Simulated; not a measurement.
**SrBeBrN (built on the sites of a database entry of Sr2BrN): relaxing the cell for a phonon run**

Task: relax SrBeBrN (built on the sites of a database entry of Sr2BrN) tightly.

Calculated with an electronic-structure code; DFT PBEsol, scalar-relativistic, plane waves, PAW.

The structure was built from a prototype and need not be the compound's stable phase.

### Step 1. Starting point

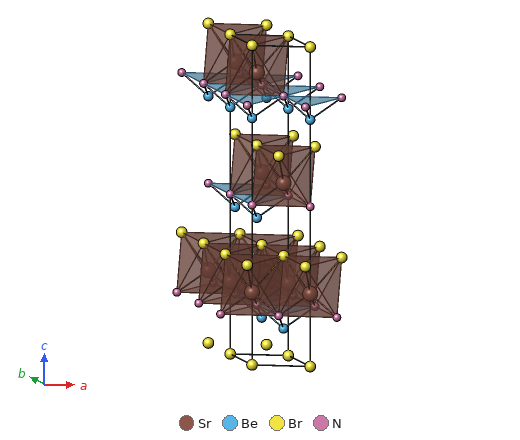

The cell as given, slightly off an axis (strontium brown, beryllium blue, bromine yellow, nitrogen pink). 1×2×1 cells are drawn. This picture shows the conventional cell, with its axes. Bonds to atoms that aren't drawn are left out. Some periodic images of atoms are drawn too.

Coordinates:

```cif
data_structure
_symmetry_space_group_name_H-M 'R3m:H'
_symmetry_Int_Tables_number 160
_cell_length_a 3.4527
_cell_length_b 3.4527
_cell_length_c 19.1742
_cell_angle_alpha 90.000
_cell_angle_beta 90.000
_cell_angle_gamma 120.000
_cell_volume 197.96
loop_
_atom_site_label
_atom_site_type_symbol
_atom_site_symmetry_multiplicity
_atom_site_Wyckoff_symbol
_atom_site_fract_x
_atom_site_fract_y
_atom_site_fract_z
_atom_site_occupancy
Sr1 Sr 3 a 0.00000 0.00000 0.22770 1
Be1 Be 3 a 0.66667 0.33333 0.10563 1
Br1 Br 3 a 0.00000 0.00000 0.00000 1
N1 N 3 a 0.33333 0.66667 0.16667 1
```

### Step 2. Probe on a coarse mesh

A quick single point on a coarse mesh tells whether the cell has a gap and how far it is from rest, which sets the k mesh and smearing that follow.

File input.yaml:

```yaml
crystal:
  lattice:
    - [1.72636, 0.99671, 6.39139]
    - [-1.72636, 0.99671, 6.39139]
    - [0.0, -1.99343, 6.39139]
  atoms:
    - { symbol: Sr, position: [0.2277, 0.2277, 0.2277] }
    - { symbol: Be, position: [0.7723, 0.7723, 0.7723] }
    - { symbol: Br, position: [0.0, 0.0, 0.0] }
    - { symbol: "N", position: [0.5, 0.5, 0.5] }
kpoints:
  mp_grid: { grid: [6, 6, 6] }
hamiltonian:
  xc: pbesol
scf:
  occupations: { method: gaussian, width: 0.1 }
output:
  forces: true
  stress: true
  eigenvalues: true
```

Started as:

```sh
dft run input.yaml --threads 8 --pin off --max-ram 14336MiB --backend cpu --events-out ev --progress --plain --runs-dir out
```

Numbers of over 12 decimals in the logs are rounded to 6 here.

The log of the run:

```text
[...]
P = ⅓ Tr σ = 6.2218 GPa (62.218 kbar)
--- Band table (eV; the first three rows and the last of 32) ---
  k-point 0: bands = [... 8 lower, 6.0512, 6.5764, 7.5161, 7.5161, 9.7547, 12.3735, 13.6195, 14.0790]
  k-point 1: bands = [... 8 lower, 5.8131, 6.0917, 7.2594, 7.5073, 10.5495, 12.5257, 12.9235, 13.7704]
  k-point 2: bands = [... 8 lower, 5.3335, 5.6695, 6.9022, 7.5311, 10.6481, 11.9811, 13.0302, 14.1733]
  k-point 31: bands = [... 8 lower, 6.0693, 6.0693, 7.5112, 7.5112, 11.4458, 12.0209, 12.8798, 13.6669]
[key lines of the parts left out:]
SCF converged after 6 iterations
Free energy (F): -6698.752742 eV
Fermi energy:    8.652060 eV
```

Run time: 0.61 s. Hardware: 8 threads of Arm Neoverse V2, shared host; peak memory 0.39 GiB.

Numbers from this step:

* pressure: 6.222 GPa
* gap on the k-mesh: 2.214 eV
* volume per atom: 16.50 Å³
* direct gap on mesh: 2.239 eV

The coarse mesh shows a gap of 2.21 eV and a pressure of 6.2 GPa.

### Step 3. Rough relaxation

A rough relaxation comes first, because large forces or stress need no tight tolerances yet.

input.yaml, as its differences from that of step 2:

```diff
@@ -20 +20,6 @@
   eigenvalues: true
+relax:
+  adjacent_minimum: "off"
+  f_tol: 0.05
+  max_steps: 80
+  cell: { stress_tol: 0.5 }
```

The log of the run:

```text
[...]
Crystal: 4 atoms, lattice volume = 65.985 Å³
Basis set: ecut = 420 eV, 1287 PW (Γ), FFT grids on a1−a3, a2−a3, a3, exchange–correlation on 48×48×90 points (8 copies of the dense FFT grid, shifted against one another)
Bands: 16, of which v1, the nominal top of the filled ones, is band 12 counted from 1 (11 counted from 0)
Symmetry: 6 space group operations
[...]
cell:  # Å, volume = 65.1307 Å³
    - [1.689535, 0.975451, 6.586601]
    - [-1.689535, 0.975451, 6.586601]
    - [0, -1.950908, 6.586600]
  atoms:
    - { symbol: Sr, position: [0.226057, 0.226057, 0.226057] }
    - { symbol: Be, position: [0.784886, 0.784886, 0.784886] }
    - { symbol: Br, position: [0.00865501, 0.00865501, 0.00865501] }
    - { symbol: N, position: [0.480402, 0.480402, 0.480402] }
[key lines of the parts left out:]
SCF converged after 6 iterations
Free energy (F): -6700.216689 eV
Fermi energy:    8.659118 eV
P = ⅓ Tr σ = 0.0637 GPa (0.637 kbar)
```

Wall time 4.4 s (8 threads); peak memory 0.44 GiB; 27 s of CPU time.

Step by step:

| step | energy less that of the first step (eV) | largest force component (eV/Å) | pressure (GPa) | volume (Å³) |
| --- | --- | --- | --- | --- |
| 1 | 0.0000 | 4.1823 | 6.22 | 65.99 |
| 2 | -1.1520 | 2.0737 | -0.32 | 67.39 |
| 3 | -1.4412 | 0.3831 | -0.48 | 64.73 |
| 4 | -1.4516 | 0.2101 | -0.24 | 64.80 |
| 5 | -1.4612 | 0.1404 | 0.26 | 64.77 |
| 6 | -1.4639 | 0.0482 | 0.06 | 65.13 |
| 7* | -1.4639 | 0.0487 | 0.06 | 65.13 |

Relaxation steps marked * repeat the geometry before them on a plane-wave basis chosen anew for their cell, so energy and pressure can jump there.

The run keeps the 6 symmetry operations that it works with, so distortions that break them were not tested.

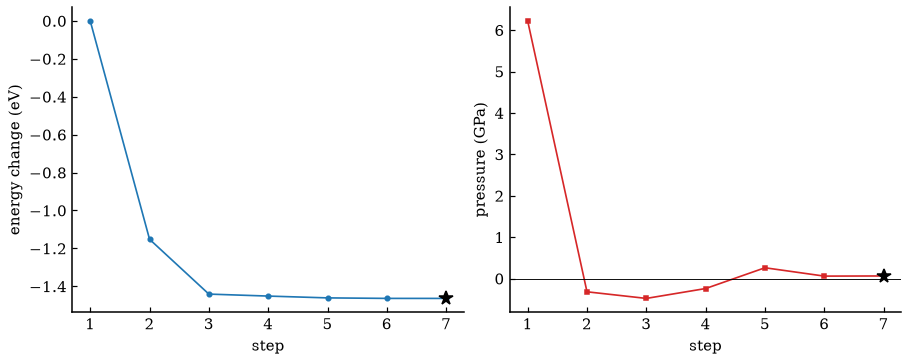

Energy and pressure along the relaxation. Stars mark steps on a basis chosen anew.

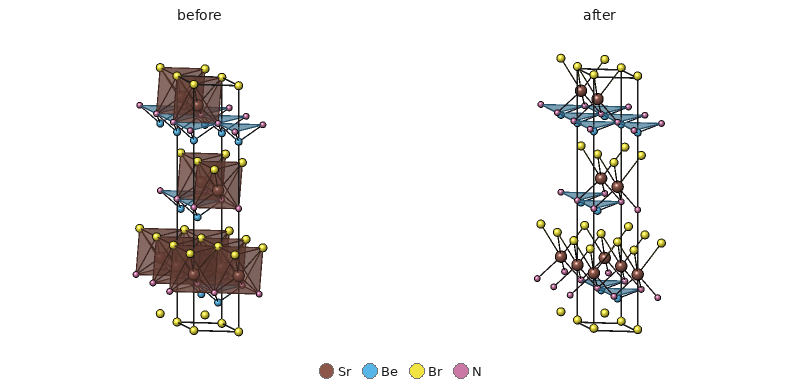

The structure before and after the relaxation, drawn at the same scale. Bonds to atoms that aren't drawn are left out.

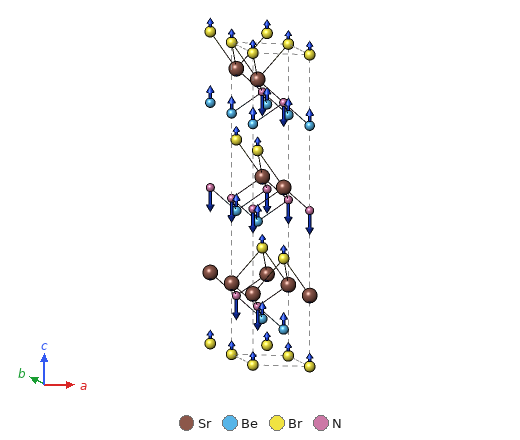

Displacements in the relaxation, exaggerated, measured against the changing cell; the longest in the cell stands for 0.39 Å. Bonds to atoms that aren't drawn are left out. 1×2×1 conventional cells are drawn. Some periodic images of atoms are drawn too.

| conventional cell, symmetrised | before | after | change |
| --- | --- | --- | --- |
| a (Å) | 3.453 | 3.379 | -2.1 % |
| b (Å) | 3.453 | 3.379 | -2.1 % |
| c (Å) | 19.174 | 19.760 | +3.1 % |
| volume (Å³/atom) | 16.50 | 16.28 | -1.3 % |

The atoms that moved most (Å, as changes of fractional coordinates times the final cell):

| atom | dx | dy | dz | length |
| --- | --- | --- | --- | --- |
| N4 | 0.000 | 0.000 | -0.387 | 0.387 |
| Be2 | 0.000 | 0.000 | 0.249 | 0.249 |
| Br3 | 0.000 | 0.000 | 0.171 | 0.171 |
| Sr1 | 0.000 | 0.000 | -0.032 | 0.032 |

Final coordinates:

```
Sr Be Br N
1.0
     1.68953    0.97545    6.58660
    -1.68953    0.97545    6.58660
     0.00000   -1.95091    6.58660
Sr Be Br N
1 1 1 1
Direct
  0.22606 0.22606 0.22606
  0.78489 0.78489 0.78489
  0.00866 0.00866 0.00866
  0.48040 0.48040 0.48040
```

This step gave:

```yaml
pressure: 0.06366 GPa
gap_on_the_k_mesh: 1.716 eV
volume_per_atom: 16.28 Å³
direct_gap_on_mesh: 2.005 eV
```

In this step the volume went from 16.50 to 16.28 Å³/atom.

### Step 4. Bringing the structure to rest

Harmonic phonons are second derivatives at a point where the forces vanish, and they are wanted at zero stress, so atoms and cell are relaxed first.

File input.yaml:

```yaml
crystal:
  lattice:
    - [1.6895345172, 0.9754514907, 6.5866005495]
    - [-1.6895345172, 0.9754514907, 6.5866005495]
    - [0.0, -1.9509081342, 6.5865997864]
  atoms:
    - { symbol: Sr, position: [0.2260569828, 0.2260569828, 0.2260569828] }
    - { symbol: Be, position: [0.7848863471, 0.7848863471, 0.7848863471] }
    - { symbol: Br, position: [0.0086550078, 0.0086550078, 0.0086550078] }
    - { symbol: "N", position: [0.4804016623, 0.4804016623, 0.4804016623] }
kpoints:
  mp_grid: { grid: [9, 9, 9] }
hamiltonian:
  xc: pbesol
scf:
  occupations: { method: gaussian, width: 0.02 }
output:
  forces: true
  stress: true
  eigenvalues: true
  write_density: true
  write_potential: true
  elf: true
  volumetric_format: npy
relax:
  adjacent_minimum: "off"
  f_tol: 0.005
  max_steps: 80
  cell: { stress_tol: 0.05 }
```

The log of the run:

```text
[...]
Crystal: 4 atoms, lattice volume = 65.131 Å³
Basis set: ecut = 420 eV, 1265 PW (Γ), FFT grids on a1−a2, a2, −a2+a3, exchange–correlation on 48×96×48 points (8 copies of the dense FFT grid, shifted against one another)
Bands: 16, of which v1, the nominal top of the filled ones, is band 12 counted from 1 (11 counted from 0)
Symmetry: 6 space group operations
[...]
k-points: 85 of 729 (time reversal used)
[...]
SCF iter   1: F=—  HF=-6700.240048 eV  |F-HF|=—  |Δ(HF+E_count)|=         —  Δρ=9.73e-3  dr2=9.81e-2  ethr=1.77e-3  ⟨swp⟩=10.0  Hψ=10132  notcnv=0
[...]
SCF iter   7: F=-6700.220345 eV  HF=-6700.220345 eV  |F-HF|=2.25e-10  |Δ(HF+E_count)|=   9.99e-8  Δρ=2.19e-6  dr2=1.73e-9  ethr=4.17e-10  ⟨swp⟩=12.0  Hψ=11468  notcnv=0
SCF 1 converged in 7 iterations: F = -6700.220345 eV  dr2 = 1.73e-9
[...]
relax step   1: F+E_penalty+E_count = -6700.22034477 eV  Δ(F+E_penalty+E_count) = +0.000e0 eV  max|allowed force component| = 4.948e-2 eV/Å  Δτ_max = 0.0000 Å  P = +0.032 GPa  Ω = 65.131 Å³  (7 SCF iters, dr2 threshold 1.00e-7 eV, accepted)
Crystal: 4 atoms, lattice volume = 65.250 Å³
Basis set: ecut = 420 eV, 1271 PW (Γ), FFT grids on a1−a2, a2, −a2+a3, exchange–correlation on 48×96×48 points (8 copies of the dense FFT grid, shifted against one another)
[...]
SCF iter   6: F=-6700.220065 eV  HF=-6700.220065 eV  |F-HF|=2.81e-10  |Δ(HF+E_count)|=   5.14e-9  Δρ=2.73e-6  dr2=2.12e-9  ethr=1.27e-10  ⟨swp⟩=7.8  Hψ=9680  notcnv=0
SCF 2 converged in 6 iterations: F = -6700.220065 eV  dr2 = 2.12e-9
relax step   2: F+E_penalty+E_count = -6700.22006520 eV  Δ(F+E_penalty+E_count) = +2.796e-4 eV  max|allowed force component| = 5.902e-2 eV/Å  Δτ_max = 0.0061 Å  P = -0.199 GPa  Ω = 65.250 Å³  energy of the carried Pulay correction = -1.146e-4 eV  (6 SCF iters, dr2 threshold 1.53e-7 eV, rejected (line search))
Crystal: 4 atoms, lattice volume = 65.144 Å³
[...]
SCF iter   7: F=-6700.220532 eV  HF=-6700.220532 eV  |F-HF|=1.55e-11  |Δ(HF+E_count)|=  1.45e-10  Δρ=2.39e-7  dr2=3.69e-11  ethr=1.00e-12  ⟨swp⟩=6.2  Hψ=8643  notcnv=0
SCF 3 converged in 7 iterations: F = -6700.220532 eV  dr2 = 3.69e-11
relax step   3: F+E_penalty+E_count = -6700.22053236 eV  Δ(F+E_penalty+E_count) = -1.876e-4 eV  max|allowed force component| = 1.730e-2 eV/Å  Δτ_max = 0.0029 Å  P = -0.023 GPa  Ω = 65.144 Å³  energy of the carried Pulay correction = -1.290e-5 eV  (7 SCF iters, accepted)
[...]
relax step   4: F+E_penalty+E_count = -6700.22054714 eV  Δ(F+E_penalty+E_count) = -1.478e-5 eV  max|allowed force component| = 2.103e-2 eV/Å  Δτ_max = 0.0036 Å  P = -0.021 GPa  Ω = 65.182 Å³  energy of the carried Pulay correction = -4.955e-5 eV  (6 SCF iters, dr2 threshold 1.87e-8 eV, accepted)
[...]
relax step   5: F+E_penalty+E_count = -6700.22058188 eV  Δ(F+E_penalty+E_count) = -3.474e-5 eV  max|allowed force component| = 6.813e-3 eV/Å  Δτ_max = 0.0013 Å  P = -0.012 GPa  Ω = 65.168 Å³  energy of the carried Pulay correction = -3.567e-5 eV  (6 SCF iters, dr2 threshold 2.76e-8 eV, accepted)
[...]
relax step   6: F+E_penalty+E_count = -6700.22056717 eV  Δ(F+E_penalty+E_count) = +1.471e-5 eV  max|allowed force component| = 3.665e-3 eV/Å  Δτ_max = 0.0016 Å  P = -0.016 GPa  Ω = 65.190 Å³  energy of the carried Pulay correction = -5.718e-5 eV  (6 SCF iters, dr2 threshold 7.48e-9 eV, accepted)
[...]
SCF iter   6: F=-6700.220637 eV  HF=-6700.220637 eV  |F-HF|=2.36e-11  |Δ(HF+E_count)|=  5.00e-11  Δρ=2.96e-7  dr2=3.67e-11  ethr=1.00e-12  ⟨swp⟩=6.0  Hψ=8028  notcnv=0
SCF 7 converged in 6 iterations: F = -6700.220637 eV  dr2 = 3.67e-11
relax step   7: F+E_penalty+E_count = -6700.22063737 eV  Δ(F+E_penalty+E_count) = -7.020e-5 eV  max|allowed force component| = 3.638e-3 eV/Å  Δτ_max = 0.0000 Å  P = -0.014 GPa  Ω = 65.190 Å³  stress off target by 2.94e-2 GPa  SCF on the basis re-selected at this cell (its energy is not comparable with the rows above)  (6 SCF iters)
[...]
SCF converged after 6 iterations
Free energy (F): -6700.220637 eV
[...]
Internal energy: -6700.220637 eV  (E = F + TS)
E sigma→0 (E₀):  -6700.220637 eV
Fermi energy:    8.673146 eV
[...]
--- Forces (eV/Å), atoms counted from 1 ---
  atom   1  Sr     0.00000000     0.00000000    -0.00019885
  atom   2  Be     0.00000000     0.00000000    -0.00258914
  atom   3  Br     0.00000000     0.00000000    -0.00085035
  atom   4  N     -0.00000000    -0.00000000     0.00363833
  max |Σ_I F_I| component: 8.13e-9 eV/Å
--- Stress (GPa, compression-positive) ---
       -0.029404       0.000000      -0.000000
        0.000000      -0.029404      -0.000000
       -0.000000      -0.000000       0.016812
  P = ⅓ Tr σ = -0.0140 GPa (-0.140 kbar)
--- Band table (eV; the first three rows and the last of 85) ---
  k-point 0: bands = [... 8 lower, 7.0330, 7.2675, 7.8137, 7.8137, 9.7682, 12.2877, 13.2534, 13.2534]
  k-point 1: bands = [... 8 lower, 6.9066, 7.0240, 7.2817, 7.6999, 10.2227, 12.2505, 12.7766, 13.4861]
  k-point 2: bands = [... 8 lower, 5.6612, 6.5677, 7.1287, 7.4775, 10.7531, 11.6343, 13.4248, 13.8062]
  k-point 84: bands = [... 8 lower, 6.7039, 6.9902, 7.1215, 7.6007, 11.2866, 12.2512, 12.7602, 13.5596]
--- Relaxed structure (6 steps of the walk, 5 accepted, 1 SCFs on fresh bases) ---
[...]
cell:  # Å, volume = 65.1900 Å³
    - [1.688310, 0.974745, 6.602157]
    - [-1.688310, 0.974745, 6.602157]
    - [0, -1.949495, 6.602156]
  atoms:
    - { symbol: Sr, position: [0.226118, 0.226118, 0.226118] }
    - { symbol: Be, position: [0.785213, 0.785213, 0.785213] }
    - { symbol: Br, position: [0.00847217, 0.00847217, 0.00847217] }
    - { symbol: N, position: [0.480196, 0.480196, 0.480196] }
```

The job ended after 10 s (8 threads; peak memory 0.54 GiB).

[end of part 1 of 2]

[Logs are printed without paths, hosts, clocks, repeated set-up lines and the standing remarks that a program may print on its own settings, such as how far it seeks lower states.]

[Hosts, paths, dates, database ids (printed as entryN), source tags and the programs' standing remarks are cut or masked in the printed files.]
